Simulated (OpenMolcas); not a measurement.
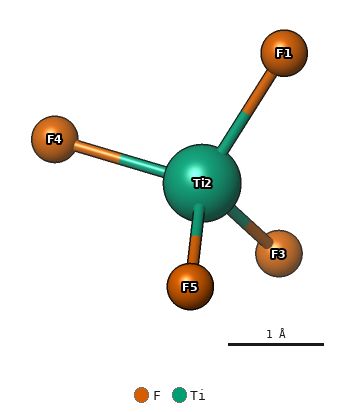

**Figure 1.** The structure (ball-and-stick view, seen at a tilt; atoms are numbered from 1 in the order of the input). Sticks mark near contacts.

# Single-point calculation of TiF4 (part 1 of 3)

TiF4, computed with CASSCF/ANO-RCC-VTZP, DKH2 (OpenMolcas 26.06).

The geometry comes from this level: GFN2-xTB.

Input file:
```
&gateway
  coord
  5
  angstrom
  F        0.169760      -0.736430       1.514270
  Ti      -0.000150       0.000750       0.000320
  F       -1.217020       1.174440       0.077930
  F       -0.414820      -1.167790      -1.151320
  F        1.462220       0.729040      -0.441200
  basis=ANO-RCC-MB
  group=NoSym

&seward

&rasscf
  fileorb=$CurrDir/step1.ScfOrb
  alter=3
  1 18 27
  1 19 28
  1 20 29
  spin=1
  nactel=6 0 0
  inactive=26
  ras2=8
  orblisting=Nothing
>>> COPY $Project.RunFile RUNFIL1
>>> COPY $Project.RasOrb INPORB

&gateway
  coord
  5
  angstrom
  F        0.169760      -0.736430       1.514270
  Ti      -0.000150       0.000750       0.000320
  F       -1.217020       1.174440       0.077930
  F       -0.414820      -1.167790      -1.151320
  F        1.462220       0.729040      -0.441200
  basis=ANO-RCC-VTZP
  group=NoSym
  ricd

&seward
>>> COPY $Project.RunFile RUNFIL2

&expbas

&rasscf
  fileorb=$Project.ExpOrb
  spin=1
  nactel=6 0 0
  inactive=26
  ras2=8
  orblisting=Nothing
  orbappear=Compact
```

Command:
```bash
export MOLCAS_MEM=1860
pymolcas step2.inp > step2.log
```

Output:
```
--- Start Module: gateway ---

                                              &GATEWAY

                       available to each process: 1.9 GB of memory, 1 thread

++    Symmetry information:
      ---------------------

                    Character Table for C1

                             E
                    a        1  x, y, xy, Rz, z, xz, Ry, yz, Rx, I
--

++    Basis set information:
      ----------------------

      Basis set label: F.ANO-RCC...2S1P.

      Electronic valence basis set:
      ------------------
      Associated Effective Charge   9.000000 au
      Associated Actual Charge      9.000000 au
      Nuclear Model: Point charge

      Shell  nPrim  nBasis  Cartesian Spherical Contaminant
         s      14       2        X
         p       9       1        X

      Basis set label: TI.ANO-RCC...4S3P1D.

      Electronic valence basis set:
      ------------------
      Associated Effective Charge  22.000000 au
      Associated Actual Charge     22.000000 au
      Nuclear Model: Point charge

      Shell  nPrim  nBasis  Cartesian Spherical Contaminant
         s      21       4        X
         p      15       3        X
         d      10       1                 X

      Basis set label: F.ANO-RCC...2S1P.

      Electronic valence basis set:
      ------------------
      Associated Effective Charge   9.000000 au
      Associated Actual Charge      9.000000 au
      Nuclear Model: Point charge

      Shell  nPrim  nBasis  Cartesian Spherical Contaminant
         s      14       2        X
         p       9       1        X
--

++    Molecular structure info:
      -------------------------

                    ************************************************
                    **** Cartesian Coordinates / bohr, angstrom ****
                    ************************************************

     Center  Label                x              y              z                     x              y              z
        1      F1               0.320800      -1.391651       2.861556              0.169760      -0.736430       1.514270
        2      TI2             -0.000283       0.001417       0.000605             -0.000150       0.000750       0.000320
        3      F3              -2.299834       2.219370       0.147266             -1.217020       1.174440       0.077930
        4      F4              -0.783896      -2.206803      -2.175679             -0.414820      -1.167790      -1.151320
        5      F5               2.763195       1.377686      -0.833747              1.462220       0.729040      -0.441200

                    ***************************************
                    *    InterNuclear Distances / bohr    *
                    ***************************************

               1 F1            2 TI2           3 F3            4 F4            5 F5
    1 F1       0.000000
    2 TI2      3.198245        0.000000
    3 F3       5.222505        3.198243        0.000000
    4 F4       5.220973        3.197890        5.223519        0.000000
    5 F5       5.223963        3.197980        5.225427        5.218353        0.000000

                    *******************************************
                    *    InterNuclear Distances / angstrom    *
                    *******************************************

               1 F1            2 TI2           3 F3            4 F4            5 F5
    1 F1       0.000000
    2 TI2      1.692439        0.000000
    3 F3       2.763631        1.692437        0.000000
    4 F4       2.762820        1.692250        2.764167        0.000000
    5 F5       2.764402        1.692298        2.765177        2.761433        0.000000
--

            Nuclear Potential Energy            340.70752230 au

--- Stop Module: gateway /rc=_RC_ALL_IS_WELL_ ---

--- Start Module: seward ---

                                              &SEWARD

                       available to each process: 1.9 GB of memory, 1 thread

               SEWARD will generate:
                  Multipole Moment integrals up to order  2
                  Kinetic Energy integrals
                  Nuclear Attraction integrals (point charge)
                  One-Electron Hamiltonian integrals
                  Velocity integrals
                  Relativistic Douglas-Kroll-Hess integrals:
                    - Parametrization         : EXP
                    - DKH order of Hamiltonian: 2
                    - DKH order of Properties : 0
                         - multipole moment operators
                         - electric potential operators
                         - contact operators
                  Orbital angular momentum around ( -0.0001   0.0003   0.0001 )
                  Velocity quadrupole around ( -0.0001   0.0003   0.0001 )
                  Atomic mean-field integrals
                  Two-Electron Repulsion integrals

                   Integrals are discarded if absolute value <: 1.00E-14
                   Integral cutoff threshold is set to       <: 1.00E-16

            Nuclear Potential Energy            340.70752230 au

      Basis set specifications :
      Symmetry species         a
      Basis functions           38

--- Stop Module: seward /rc=_RC_ALL_IS_WELL_ ---
--- Module seward spent 3 seconds ---

--- Start Module: rasscf ---

                                              &RASSCF

                       available to each process: 1.9 GB of memory, 1 thread

      Header of the ONEINT file:
      --------------------------

      OrdInt status: non-squared

      Cartesian coordinates in angstrom:
      -----------------------------------------------------
      No.  Label        X            Y            Z
      -----------------------------------------------------
       1   F1         0.16976000  -0.73643000   1.51427000
       2   TI2       -0.00015000   0.00075000   0.00032000
       3   F3        -1.21702000   1.17444000   0.07793000
       4   F4        -0.41482000  -1.16779000  -1.15132000
       5   F5         1.46222000   0.72904000  -0.44120000
      -----------------------------------------------------
      Nuclear repulsion energy =  340.70752230

++    Wave function specifications:
      -----------------------------

      Number of closed shell electrons          52
      Number of electrons in active shells       6
      Max number of holes in RAS1 space          0
      Max nr of electrons in RAS3 space          0
      Number of inactive orbitals               26
      Number of active orbitals                  8
      Number of secondary orbitals               4
      Spin quantum number                      0.0
      State symmetry                             1
--

++    Orbital specifications:
      -----------------------

      Symmetry species                           1
                                                 a
      Frozen orbitals                            0
      Inactive orbitals                         26
      Active orbitals                            8
      RAS1 orbitals                              0
      RAS2 orbitals                              8
      RAS3 orbitals                              0
      Secondary orbitals                         4
      Deleted orbitals                           0
      Number of basis functions                 38
--

++    CI expansion specifications:
      ----------------------------

      Number of CSFs                          1176
      Number of spin combinations             1596
      Number of determinants                  3136
      Number of root(s) required                 1
      Root chosen for geometry opt.              1
      CI root used                               1

      highest root included in the CI            1
      max. size of the explicit Hamiltonian    200
--

++    Optimization specifications:
      ----------------------------

      RASSCF algorithm: Conventional
      Maximum number of macro iterations       200
      Maximum number of SX iterations          100
      Threshold for RASSCF energy            1.000E-08
      Threshold for max MO rotation          1.000E-01
      Threshold for max BLB element          1.000E-04
      Level shift parameter                  5.000E-01
      Make Quasi-Newton update
--

      The MO-coefficients are taken from the file:
      step1.ScfOrb
      Title: SCF orbitals

      Total molecular charge    0.00

      Molecular orbitals exchanged:
        In symmetry  1 :  18  27
        In symmetry  1 :  19  28
        In symmetry  1 :  20  29

      ************************************************************************************************************************
      *                                            Wave function control section                                             *
      ************************************************************************************************************************

                                         RASSCF iterations: Energy and convergence statistics
                                         ----------------------------------------------------

          iter iter root      energy       change     param      element    value   shift minimum  type update hh:mm:ss
 Nr of preliminary CI iterations:   4
      Total energies have been shifted. Add                -1000.00 au
        1   1   11    1  -251.11336140    0.00E+00  -1.78E-01*  21  31 1 -1.31E-02*  0.00   0.00    SX    NO    0:00:00
        2   3    6    1  -251.11938048   -6.02E-03* -5.47E-02   21  31 1 -6.35E-03*  0.00   0.00    SX    NO    0:00:00
        3   3    6    1  -251.12057483   -1.19E-03* -3.61E-02   21  31 1 -2.71E-03*  0.00   0.00    SX    NO    0:00:00
        4   3    6    1  -251.12103622   -4.61E-04*  2.24E-02   25  33 1  2.13E-03*  0.00   0.00    SX    NO    0:00:00
        5   3    6    1  -251.12123497   -1.99E-04*  2.85E-02   25  33 1  1.71E-03*  0.00   2.50    LS   YES    0:00:00
        6   4    6    1  -251.12137759   -1.43E-04*  1.63E-02   25  33 1  1.17E-03*  0.00   1.63    LS   YES    0:00:00
        7   4    6    1  -251.12140453   -2.69E-05*  4.69E-03   25  33 1  8.48E-04*  0.00   1.17    QN   YES    0:00:00
        8   3    6    1  -251.12140948   -4.96E-06* -2.99E-03   25  33 1  3.04E-04*  0.00   1.41    QN   YES    0:00:00
        9   4    5    1  -251.12141061   -1.13E-06* -4.24E-03   23  33 1  7.59E-05   0.00   1.33    QN   YES    0:00:00
       10   4    5    1  -251.12141155   -9.43E-07* -2.33E-01*  24  32 1 -1.90E-04*  0.00   2.50    QN   YES    0:00:00
       11   7   11    1  -251.12124125    1.70E-04*  4.60E-02   24  32 1 -9.31E-03*  0.00   0.37    SX   YES    0:00:00
       12   4   11    1  -251.12173162   -4.90E-04*  1.81E-01*  24  32 1 -6.37E-03*  0.00   2.50    QN   YES    0:00:00
       13   5   13    1  -251.12276515   -1.03E-03*  2.38E-01*  24  32 1 -4.66E-03*  0.00   2.50    QN   YES    0:00:00
       14   4   15    1  -251.12362619   -8.61E-04*  6.17E-02   28  35 1 -4.55E-03*  0.00   1.08    QN   YES    0:00:00
       15   4   16    1  -251.12410298   -4.77E-04* -3.57E-02   28  35 1 -5.39E-03*  0.00   1.59    QN   YES    0:00:00
       16   4   16    1  -251.12443180   -3.29E-04* -7.58E-02   25  33 1  8.15E-03*  0.00   2.50    QN   YES    0:00:00
       17   5   20    1  -251.12505119   -6.19E-04* -1.57E-01*  25  33 1  1.24E-02*  0.00   2.50    QN   YES    0:00:00
       18   5   20    1  -251.12578269   -7.32E-04*  9.33E-02   24  32 1  2.42E-02*  0.00   0.87    QN   YES    0:00:00
       19   3   19    1  -251.12614669   -3.64E-04* -9.81E-02   24  32 1  2.21E-02*  0.00   1.41    QN   YES    0:00:00
       20   4   25    1  -251.12667575   -5.29E-04*  1.98E-01*  24  32 1  2.11E-02*  0.00   2.50    QN   YES    0:00:00
       21   5   17    1  -251.12767967   -1.00E-03* -1.66E-01*  24  32 1  2.13E-02*  0.00   1.85    QN   YES    0:00:00
       22   4   23    1  -251.12868639   -1.01E-03* -1.38E-01*  24  32 1  1.78E-02*  0.00   1.62    QN   YES    0:00:00
       23   4   18    1  -251.12958446   -8.98E-04* -1.22E-01*  28  35 1  1.71E-02*  0.00   1.57    QN   YES    0:00:00
       24   4   17    1  -251.13070672   -1.12E-03* -1.14E-01*  28  35 1  2.35E-02*  0.00   1.26    QN   YES    0:00:00
       25   4   41    1  -251.13236600   -1.66E-03* -1.65E-01*  28  35 1  2.80E-02*  0.00   2.17    QN   YES    0:00:00
       26   4   21    1  -251.13560512   -3.24E-03* -1.16E-01*  28  35 1  3.32E-02*  0.00   1.66    QN   YES    0:00:00
       27   4   63    1  -251.13861448   -3.01E-03*  1.68E-01*  28  35 1  3.67E-02*  0.00   1.91    QN   YES    0:00:00
       28   3   17    1  -251.13913359   -5.19E-04*  1.02E-01*  28  35 1  2.76E-02*  0.00   0.66    QN   YES    0:00:00
       29   4   67    1  -251.13784184    1.29E-03* -9.19E-02   28  35 1  3.32E-02*  0.00  -0.48    SX   YES    0:00:00
       30   4   62    1  -251.14677276   -8.93E-03* -2.29E-01*  28  35 1  2.14E-02*  0.00   2.50    QN   YES    0:00:00
       31   3   10    1  -251.16248017   -1.57E-02* -9.94E-02   12  35 1  6.98E-03*  0.00   1.74    LS   YES    0:00:00
       32   3   12    1  -251.16622205   -3.74E-03* -6.70E-02   28  35 1 -1.39E-02*  0.00   1.94    LS   YES    0:00:00
       33   3   10    1  -251.16736006   -1.14E-03*  5.11E-02   28  35 1 -2.15E-02*  0.00   1.46    QN   YES    0:00:00
       34   3   11    1  -251.16748669   -1.27E-04*  2.31E-02   28  35 1 -1.88E-02*  0.00   0.60    QN   YES    0:00:00
       35   3   13    1  -251.16713469    3.52E-04*  4.50E-02   28  35 1 -2.02E-02*  0.00  -0.50    SX   YES    0:00:00
       36   3   10    1  -251.16920085   -2.07E-03*  4.97E-02   28  35 1 -1.01E-02*  0.00   2.50    LS   YES    0:00:00
       37   3   10    1  -251.17042678   -1.23E-03* -4.04E-02   24  32 1  1.85E-03*  0.00   1.56    QN   YES    0:00:00
       38   3   10    1  -251.17101790   -5.91E-04* -2.47E-02   28  35 1  2.12E-03*  0.00   1.29    QN   YES    0:00:00
       39   3    9    1  -251.17111481   -9.69E-05* -1.20E-02   28  35 1  9.97E-04*  0.00   0.79    QN   YES    0:00:00
       40   3    8    1  -251.17116843   -5.36E-05* -4.45E-03   23  30 1  3.25E-04*  0.00   0.97    QN   YES    0:00:00
       41   3    8    1  -251.17117590   -7.47E-06*  1.91E-03   28  35 1 -2.43E-04*  0.00   1.20    QN   YES    0:00:00
       42   3    8    1  -251.17117674   -8.40E-07* -7.90E-04   28  35 1 -2.64E-04*  0.00   0.95    QN   YES    0:00:00
       43   3    7    1  -251.17117689   -1.49E-07*  3.40E-04   28  35 1 -1.79E-04*  0.00   0.87    QN   YES    0:00:00
       44   2    7    1  -251.17117698   -8.99E-08*  4.97E-04   28  35 1 -1.49E-04*  0.00   1.88    QN   YES    0:00:00
       45   3    7    1  -251.17117709   -1.12E-07*  3.50E-04   24  32 1 -1.19E-04*  0.00   1.52    QN   YES    0:00:00
       46   3    7    1  -251.17117717   -8.22E-08* -4.40E-04   25  33 1 -7.64E-05   0.00   1.54    QN   YES    0:00:00
       47   3    6    1  -251.17117722   -5.12E-08*  1.06E-04   25  33 1 -3.60E-05   0.00   1.19    QN   YES    0:00:00
       48   2    5    1  -251.17117723   -1.12E-08*  5.17E-05   22  30 1  1.52E-05   0.00   1.09    QN   YES    0:00:00
       49   1    4    1  -251.17117723   -1.10E-09  -1.28E-05    7  31 1 -3.61E-06   0.00   1.05    QN   YES    0:00:00
      Convergence after 49 iterations
       50   1    4    1  -251.17117723   -9.23E-11  -1.28E-05   24  32 1 -6.81E-07   0.00   1.05    QN   YES    0:00:00

      ************************************************************************************************************************
                                                      Wave function printout:
                       occupation of active orbitals, and spin coupling of open shells (u,d: Spin up or down)
      ************************************************************************************************************************

      Note: transformation to natural orbitals
      has been made, which may change the order of the CSFs.

      printout of CI-coefficients larger than  0.05 for root  1
      energy=   -1251.171177
      conf/sym  11111111     Coeff  Weight
             1  22200000  -0.98883 0.97779

      Natural orbitals and occupation numbers for root  1
      sym 1:   1.985079   1.985081   1.985082   0.009253   0.009253   0.008751   0.008751   0.008751

      ************************************************************************************************************************
      *                                                    Final results                                                     *
      ************************************************************************************************************************

++    Final optimization conditions:
      ------------------------------

      Average CI energy                           -1251.17117723
      RASSCF energy for state  1                  -1251.17117723
      Super-CI energy                                -0.00000000
      RASSCF energy change                            0.00000000
      Max change in MO coefficients              -1.147E-05
      Max non-diagonal density matrix element    -1.278E-05
      Maximum BLB matrix element                 -6.808E-07
      (orbital pair  24,  32 in symmetry   1)
      Norm of electronic gradient            2.515E-06
--

      Final state energy(ies):
      ------------------------

::    RASSCF root number  1 Total energy:  -1251.17117723
      Von Neumann Entropy (Root   1) =  0.20679

      Mulliken population analysis for root number:  1
      -----------------------------------------------

++    Molecular charges:
      ------------------

      Mulliken charges per centre
      ---------------------------

                F1      TI2     F3      F4      F5
      Total    9.4948 20.0208  9.4949  9.4947  9.4948

      N-E     -0.4948  1.9792 -0.4949 -0.4947 -0.4948

      Total electronic charge=   58.000000

      Total            charge=   -0.000000
--

      Expectation values of various properties for root number:  1
      -----------------------------------------------------------

++    Molecular properties:
      ---------------------
```

Run time: the OpenMolcas run behind this (5 atoms in its input) took 56 s on one thread of Arm Neoverse V2. The host was shared with other jobs, which can slow a run.
